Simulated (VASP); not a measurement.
## From one sheet to two: 1T-ZrSe2 monolayer

What are the lattice, gap and band positions of 1T-ZrSe2 monolayer, and what does a second sheet change?

Program: VASP 6.6.1. Level of theory: optB86b-vdW; plane waves and PAW (Zr_sv, Se), in the first sound run; inputs show where later runs differ. Results are calculated unless marked as measured.

### 1. The structure

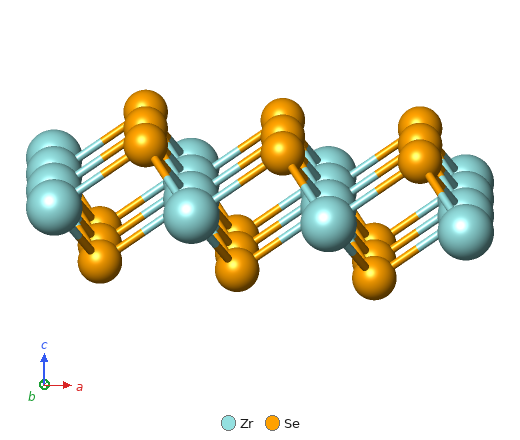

The starting structure, seen nearly edge on (zirconium light teal, selenium orange). 3×3×1 cells are drawn. Some periodic images of atoms are drawn too.

The cell holds 3 atoms: 1 Zr and 2 Se. Its edges and angles: a = 3.790 Å, b = 3.790 Å, c = 22.000 Å, α = 90.0°, β = 90.0°, γ = 120.0°. Vacuum lies along c.

Coordinates:

```
Zr Se
1.0
     3.79000    0.00000    0.00000
    -1.89500    3.28224    0.00000
     0.00000    0.00000   22.00000
Zr Se
1 2
Direct
  0.00000 0.00000 0.50000
  0.33333 0.66667 0.43182
  0.66667 0.33333 0.56818
```

### 2. Relaxing the monolayer

The sheet's cell relaxes in its plane with the atoms, while the vacuum is kept.

The input, INCAR:

```
SYSTEM = ZrSe2
PREC = Normal
ENCUT = 350
EDIFF = 1E-06
NELM = 120
ISMEAR = 0
SIGMA = 0.03
LREAL = .FALSE.
ALGO = Normal
GGA = MK
AGGAC = 0
LUSE_VDW = .TRUE.
PARAM1 = 0.1234
PARAM2 = 1
LASPH = .TRUE.
NBANDS = 18
LORBIT = 11
LWAVE = .FALSE.
LCHARG = .FALSE.
KPAR = 4
IBRION = 2
NSW = 50
ISIF = 3
EDIFFG = -0.015
POTIM = 0.4
IDIPOL = 3
LDIPOL = .TRUE.
DIPOL = 0.5 0.5 0.5
LATTICE_CONSTRAINTS = .TRUE. .TRUE. .FALSE.
```

The input, POSCAR:

```
ZrSe2
1.0
    3.7900000000      0.0000000000      0.0000000000
   -1.8950000000      3.2822362803      0.0000000000
    0.0000000000      0.0000000000     22.0000000000
Zr Se
1 2
Direct
    0.0000000000      0.0000000000      0.5000000000
    0.3333333333      0.6666666667      0.4318181818
    0.6666666667      0.3333333333      0.5681818182
```

The input, KPOINTS:

```
Automatic mesh
0
Gamma
9 9 1
0 0 0
```

The projector-augmented-wave data sets are Zr_sv and Se (PBE family, release 64).

Started as:

```sh
mpirun -np 4 vasp_std
```

What it wrote:

```text
[banner, memory and clock lines left out]
running    4 mpi-ranks, on    1 nodes
 distrk:  each k-point on    1 cores,    4 groups
 distr:  one band on    1 cores,    1 groups

 POSCAR found type information on POSCAR ZrSe
 POSCAR found :  2 types and       3 ions
|                                                                             |
|               ----> ADVICE to this user running VASP <----                  |
|                                                                             |
|     You have switched on vdW-DFT.                                           |
|     This routine was written and supplied by Jiri Klimes. We recommend      |
|     that you carefully read and cite the following publications:            |
|       J. Klimes, D.R. Bowler, A. Michelides                                 |
|          J. Phys.: Cond Matt. 22 022201 (2010)                              |
|       J. Klimes, D.R. Bowler, A. Michelides                                 |
|          Phys. Rev. B. 83, 195131 (2011)                                    |
|     and references therein.                                                 |
|                                                                             |

|                                                                             |
|               ----> ADVICE to this user running VASP <----                  |
|                                                                             |
|     You enforced a specific xc type in the INCAR file but a different       |
|     [... a line on the potential file left out ...]
|     I HOPE YOU KNOW WHAT YOU ARE DOING!                                     |
|                                                                             |

 LDA part: xc-table for (Slater+PW92), standard interpolation
 POSCAR, INCAR and KPOINTS ok, starting setup
 FFT: planning ... GRIDC
 FFT: planning ... GRID_SOFT
 FFT: planning ... GRID
 WAVECAR not read
 entering main loop
       N       E                     dE             d eps       ncg     rms          rms(c)
DAV:   1     0.141699280055E+03    0.14170E+03   -0.89417E+03   536   0.744E+02
DAV:   2    -0.635576979179E+00   -0.14233E+03   -0.13852E+03   608   0.193E+02
DAV:   3    -0.149576947125E+02   -0.14322E+02   -0.14280E+02   762   0.565E+01
DAV:   4    -0.153320051540E+02   -0.37431E+00   -0.37388E+00   630   0.807E+00
DAV:   5    -0.153409678549E+02   -0.89627E-02   -0.89607E-02   694   0.107E+00    0.141E+01
DAV:   6    -0.137441048431E+02    0.15969E+01   -0.57304E+00   490   0.126E+01    0.564E+00
DAV:   7    -0.137009822079E+02    0.43123E-01   -0.55710E-01   626   0.382E+00    0.219E+00
DAV:   8    -0.137049108627E+02   -0.39287E-02   -0.70920E-02   570   0.154E+00    0.405E-01
DAV:   9    -0.137032156129E+02    0.16952E-02   -0.80985E-03   590   0.581E-01    0.200E-01
DAV:  10    -0.137021979731E+02    0.10176E-02   -0.13009E-03   694   0.229E-01    0.758E-02
DAV:  11    -0.137016531253E+02    0.54485E-03   -0.99037E-05   608   0.472E-02    0.277E-02
DAV:  12    -0.137007414760E+02    0.91165E-03   -0.33627E-04   584   0.724E-02    0.227E-02
DAV:  13    -0.137002731554E+02    0.46832E-03   -0.13055E-04   622   0.519E-02    0.156E-02
DAV:  14    -0.137001651729E+02    0.10798E-03   -0.49902E-05   442   0.355E-02    0.100E-02
DAV:  15    -0.137002736719E+02   -0.10850E-03   -0.54763E-05   572   0.287E-02    0.252E-03
DAV:  16    -0.137003105814E+02   -0.36909E-04   -0.17340E-06   518   0.561E-03    0.197E-03
DAV:  17    -0.137003447832E+02   -0.34202E-04   -0.21026E-06   452   0.538E-03    0.636E-04
DAV:  18    -0.137003499865E+02   -0.52033E-05   -0.75045E-07   426   0.314E-03    0.205E-04
DAV:  19    -0.137003504392E+02   -0.45270E-06   -0.19265E-07   422   0.161E-03
   1 F= -.13700350E+02 E0= -.13700350E+02  d E =-.137004E+02
 curvature:   0.00 expect dE= 0.000E+00 dE for cont linesearch  0.000E+00
 trial: gam= 0.00000 g(F)=  0.539E-01 g(S)=  0.300E-01 ort = 0.000E+00 (trialstep = 0.100E+01)
 search vector abs. value=  0.839E-01
 bond charge predicted
       N       E                     dE             d eps       ncg     rms          rms(c)
DAV:   1    -0.138272872304E+02   -0.12694E+00   -0.61519E+00   440   0.182E+01    0.326E+00
DAV:   2    -0.137589634772E+02    0.68324E-01   -0.31612E-01   514   0.434E+00    0.124E+00
DAV:   3    -0.137343396451E+02    0.24624E-01   -0.81789E-02   622   0.187E+00    0.257E-01
DAV:   4    -0.137354828818E+02   -0.11432E-02   -0.63550E-03   710   0.415E-01    0.163E-01
DAV:   5    -0.137364168328E+02   -0.93395E-03   -0.28437E-03   794   0.233E-01    0.727E-02
DAV:   6    -0.137365162260E+02   -0.99393E-04   -0.17506E-04   776   0.722E-02    0.351E-02
DAV:   7    -0.137365707408E+02   -0.54515E-04   -0.30165E-05   564   0.372E-02    0.889E-03
DAV:   8    -0.137366184100E+02   -0.47669E-04   -0.68825E-06   600   0.101E-02    0.284E-03
DAV:   9    -0.137366703708E+02   -0.51961E-04   -0.84164E-06   584   0.948E-03    0.177E-03
DAV:  10    -0.137367391862E+02   -0.68815E-04   -0.20409E-05   584   0.124E-02    0.170E-03
DAV:  11    -0.137367744277E+02   -0.35242E-04   -0.12880E-05   588   0.953E-03    0.574E-04
DAV:  12    -0.137367848988E+02   -0.10471E-04   -0.22781E-06   528   0.454E-03    0.440E-04
DAV:  13    -0.137367896702E+02   -0.47714E-05   -0.72819E-07   492   0.246E-03    0.207E-04
DAV:  14    -0.137367942418E+02   -0.45715E-05   -0.72613E-07   474   0.233E-03    0.139E-04
DAV:  15    -0.137367953831E+02   -0.11413E-05   -0.10186E-07   476   0.110E-03    0.952E-05
DAV:  16    -0.137367958179E+02   -0.43480E-06   -0.30267E-08   402   0.751E-04
   2 F= -.13736796E+02 E0= -.13736796E+02  d E =-.364454E-01
[...]
3 F= -.13737238E+02 E0= -.13737238E+02  d E =-.368875E-01
[...]
4 F= -.13752824E+02 E0= -.13752824E+02  d E =-.155859E-01
[...]
5 F= -.13769875E+02 E0= -.13769875E+02  d E =-.326369E-01
 curvature:  -2.19 expect dE=-0.104E-03 dE for cont linesearch -0.101E-03
 ZBRENT: extrapolating
 opt :   3.4920  next Energy=   -13.769971 (dE=-0.327E-01)
 bond charge predicted
       N       E                     dE             d eps       ncg     rms          rms(c)
DAV:   1    -0.137705932336E+02   -0.71872E-03   -0.41606E-02   456   0.147E+00    0.195E-01
DAV:   2    -0.137700805384E+02    0.51270E-03   -0.23286E-03   492   0.375E-01    0.746E-02
DAV:   3    -0.137699540396E+02    0.12650E-03   -0.35915E-04   642   0.122E-01    0.370E-02
DAV:   4    -0.137699556899E+02   -0.16504E-05   -0.44252E-05   794   0.340E-02    0.223E-02
DAV:   5    -0.137699615444E+02   -0.58545E-05   -0.19637E-05   684   0.226E-02    0.519E-03
DAV:   6    -0.137699624578E+02   -0.91341E-06   -0.26945E-06   614   0.972E-03
   6 F= -.13769962E+02 E0= -.13769962E+02  d E =-.327245E-01
 curvature:  -2.09 expect dE=-0.451E-04 dE for cont linesearch -0.260E-06
 trial: gam= 0.01802 g(F)=  0.353E-05 g(S)=  0.181E-04 ort =-0.527E-04 (trialstep = 0.148E+01)
 search vector abs. value=  0.269E-04
 reached required accuracy - stopping structural energy minimisation
```

It took 7.9 min on 4 MPI ranks of Intel Xeon Platinum 8259CL at 2.50GHz (Skylake/Cascade Lake), shared host; peak memory 1.6 GiB.

Lines that name or quote the potential files are left out of all logs, and their timing lines are given in words.

OUTCAR, selected parts (step 2):

```text
ion  position               nearest neighbor table
   1  0.000  0.000  0.500-   2 2.65   3 2.65   2 2.65   3 2.65   3 2.65   2 2.65
   2  0.333  0.667  0.432-   1 2.65   1 2.65   1 2.65
   3  0.667  0.333  0.568-   1 2.65   1 2.65   1 2.65

  LATTYP: Found a hexagonal cell.
 ALAT       =     3.7900000000
 C/A-ratio  =     5.8047493404

 Subroutine GETGRP returns: Found 12 space group operations
 (whereof 12 operations were pure point group operations)

The static configuration has the point symmetry D_3d.

 Found     12 irreducible k-points:

   k-points           NKPTS =     12   k-points in BZ     NKDIM =     12   number of bands    NBANDS=     18

   dimension x,y,z NGX =    18 NGY =   18 NGZ =  108
   dimension x,y,z NGXF=    36 NGYF=   36 NGZF=  216

   ENCUT  =  350.0 eV  25.72 Ry    5.07 a.u.   5.78  5.78 33.56*2*pi/ulx,y,z

   NELECT =      24.0000    total number of electrons

 k-points in reciprocal lattice and weights: Automatic mesh
   0.00000000  0.00000000  0.00000000       0.012
   0.11111111  0.00000000  0.00000000       0.074
   0.22222222  0.00000000  0.00000000       0.074
   0.33333333  0.00000000  0.00000000       0.074
   0.44444444  0.00000000  0.00000000       0.074
   0.11111111  0.11111111  0.00000000       0.074
   0.22222222  0.11111111  0.00000000       0.148
   0.33333333  0.11111111  0.00000000       0.148
   0.44444444  0.11111111  0.00000000       0.074
   0.22222222  0.22222222  0.00000000       0.074
   0.33333333  0.22222222  0.00000000       0.148
   0.33333333  0.33333333  0.00000000       0.025

 dipolmoment           0.000000      0.000000     -0.000000 electrons x Angstroem

 average (electrostatic) potential at core
       1 -87.2281       2 -60.3999       3 -60.3999

 E-fermi :  -2.5854

 k-point     1 :       0.0000    0.0000    0.0000
  band No.  band energies     occupation
    ...
      8      -5.3608      2.00000
      9      -5.3608      2.00000
     10      -4.1018      2.00000
     11      -2.8558      2.00000
     12      -2.8558      2.00000
     13      -1.7738      0.00000
     14      -1.7738      0.00000
     15      -1.2442      0.00000
     16       1.3572      0.00000
     17       1.6048      0.00000
    ...

 k-point     2 :       0.1111    0.0000    0.0000
  band No.  band energies     occupation
    ...
      8      -5.7075      2.00000
      9      -5.3028      2.00000
     10      -3.7960      2.00000
     11      -3.7838      2.00000
     12      -3.2627      2.00000
     13      -1.7196      0.00000
     14      -1.3288      0.00000
     15      -0.9783      0.00000
     16       0.9495      0.00000
     17       1.5255      0.00000
    ...

 k-point     3 :       0.2222    0.0000    0.0000
  band No.  band energies     occupation
    ...
      8      -6.1216      2.00000
      9      -5.2054      2.00000
     10      -5.1497      2.00000
     11      -3.7490      2.00000
     12      -3.6577      2.00000
     13      -1.9832      0.00000
     14      -0.7618      0.00000
     15      -0.5521      0.00000
     16       0.6678      0.00000
     17       1.4963      0.00000
    ...

Total vdW correction in eV:      4.1217670

  Total        0.0264932      0.0264932     -0.0939705     -0.0000000      0.0000000     -0.0000000
  in kB        0.1574734      0.1574734     -0.5585525     -0.0000000      0.0000000     -0.0000000
  external PRESSURE =      -0.0812019 kB  Pullay stress =       0.0000000 kB

  energy-cutoff  :      350.00
  volume of cell :      269.55
      direct lattice vectors                 reciprocal lattice vectors
     3.761339025 -0.000000000  0.000000000     0.265862767  0.153495940  0.000000000
    -1.880669512  3.257415148  0.000000000     0.000000000  0.306991880  0.000000000
     0.000000000  0.000000000 22.000000000     0.000000000  0.000000000  0.045454545

 POSITION                                       TOTAL-FORCE (eV/Angst)
 -----------------------------------------------------------------------------------
      0.00000     -0.00000     11.00000         0.000000      0.000000      0.000000
     -0.00000      2.17161      9.40721         0.000000     -0.000000     -0.006763
      1.88067      1.08581     12.59279        -0.000000      0.000000      0.006763
 -----------------------------------------------------------------------------------
    total drift:                               -0.000000      0.000000      0.000000

  FREE ENERGIE OF THE ION-ELECTRON SYSTEM (eV)
  ---------------------------------------------------
  free  energy   TOTEN  =       -13.7699624578 eV

  energy  without entropy=      -13.7699624578  energy(sigma->0) =      -13.76996246

Total vdW correction in eV:      4.1217381

 reached required accuracy - stopping structural energy minimisation

 vacuum level on the upper side and lower side of the slab         2.759         2.759

 total charge
# of ion       s       p       d       tot
------------------------------------------
    1        2.168   6.007   1.465   9.640
    2        1.465   2.399   0.027   3.892
    3        1.465   2.399   0.027   3.892
--------------------------------------------------
tot          5.099  10.806   1.518  17.423

[... 3 further parts left out ...]
```

CONTCAR:

```
ZrSe2
   1.00000000000000
     3.7613390248493617   -0.0000000000000000    0.0000000000000000
    -1.8806695124246808    3.2574151477233748    0.0000000000000000
     0.0000000000000000    0.0000000000000000   22.0000000000000000
  Zr              Se
     1     2
Direct
     0.0000000000000000    0.0000000000000000    0.5000000000000000
     0.3333333332999970    0.6666666667000030    0.4276003722462785
     0.6666666667000030    0.3333333332999970    0.5723996277537214
```

The gap is read on the k-mesh alone, so it is an upper bound where the band edges lie off the mesh. The PAW data sets were made with PBE, which is usual practice but a small mismatch for other functionals. The run keeps the 12 symmetry operations of its start, so it cannot find a distortion of lower symmetry.

Step by step:

| step | energy less that of the first step (eV) | largest force (eV/Å) | pressure (GPa) | volume (Å³) |
| --- | --- | --- | --- | --- |
| 1 | 0.0000 | 0.8355 | 0.89 | 273.67 |
| 2 | -0.0364 | 0.2329 | -0.22 | 281.33 |
| 3 | -0.0369 | 0.2916 | -0.11 | 280.54 |
| 4 | -0.0525 | 0.2146 | -0.08 | 277.43 |
| 5 | -0.0695 | 0.0234 | -0.01 | 270.14 |
| 6 | -0.0696 | 0.0068 | -0.01 | 269.55 |

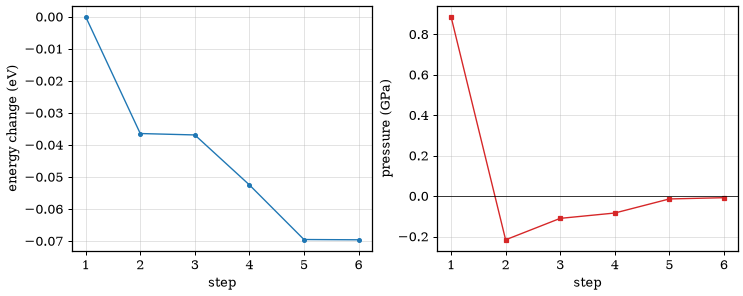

Energy and pressure along the relaxation.

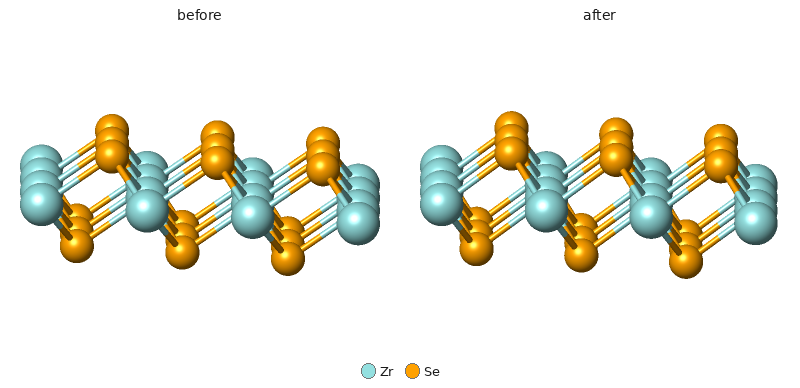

Before and after, at one scale.

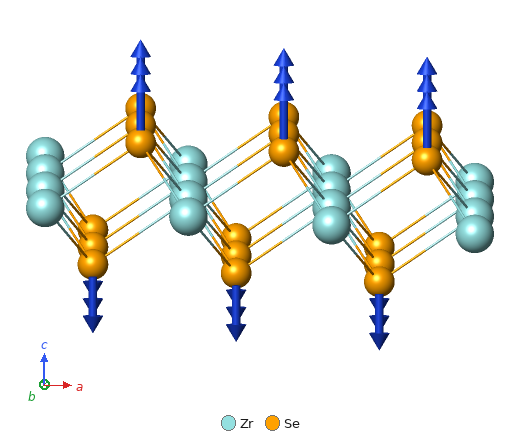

Displacements in the relaxation, exaggerated, measured against the changing cell; the longest in the cell stands for 0.09 Å. 3×3×1 cells are drawn. Some periodic images of atoms are drawn too.

| cell as run | before | after | change |
| --- | --- | --- | --- |
| a (Å) | 3.790 | 3.761 | -0.8 % |
| b (Å) | 3.790 | 3.761 | -0.8 % |

The atoms that moved most (Å, along periodic axes as changes of fractional coordinates times the final cell, across vacuum about the mean position):

| atom | dx | dy | dz | length |
| --- | --- | --- | --- | --- |
| Se3 | 0.000 | 0.000 | 0.093 | 0.093 |
| Se2 | 0.000 | 0.000 | -0.093 | 0.093 |

Final coordinates:

```cif
data_structure
_symmetry_space_group_name_H-M 'P 1'
_symmetry_Int_Tables_number 1
_cell_length_a 3.7613
_cell_length_b 3.7613
_cell_length_c 22.0000
_cell_angle_alpha 90.000
_cell_angle_beta 90.000
_cell_angle_gamma 120.000
_cell_volume 269.55
loop_
_atom_site_label
_atom_site_type_symbol
_atom_site_fract_x
_atom_site_fract_y
_atom_site_fract_z
_atom_site_occupancy
Zr1 Zr 0.00000 0.00000 0.50000 1
Se2 Se 0.33333 0.66667 0.42760 1
Se3 Se 0.66667 0.33333 0.57240 1
```

This step gave:

```yaml
electronic_cycles: 76
electrons: 24
free_energy_toten: -13.77 eV
fermi_energy: -2.585 eV
metallic: no
dipole_moment: 0, 0, 0 e·Å
gap_on_the_k_mesh: 0.4176 eV
least_direct_gap_on_the_k_mesh: 1.082 eV
```

The run ended after 6 ionic steps, 0.070 eV below its first step, once forces and stress met EDIFFG = -0.015.

[end of part 1 of 6]

[Lines on the potential files, build, host, timing and source positions are cut from VASP's logs without a mark.]

[Logs are printed without paths, hosts, clocks, repeated set-up lines and the standing remarks that a program may print on its own settings, such as how far it seeks lower states.]

[Hosts, paths, dates, database ids (printed as entryN), source tags and the programs' standing remarks are cut or masked in the printed files.]

[Runs that stopped without an error message from VASP are left out.]

[In band tables of VASP the shares of atoms and orbitals are scaled to a sum of 1 inside the atoms' spheres.]
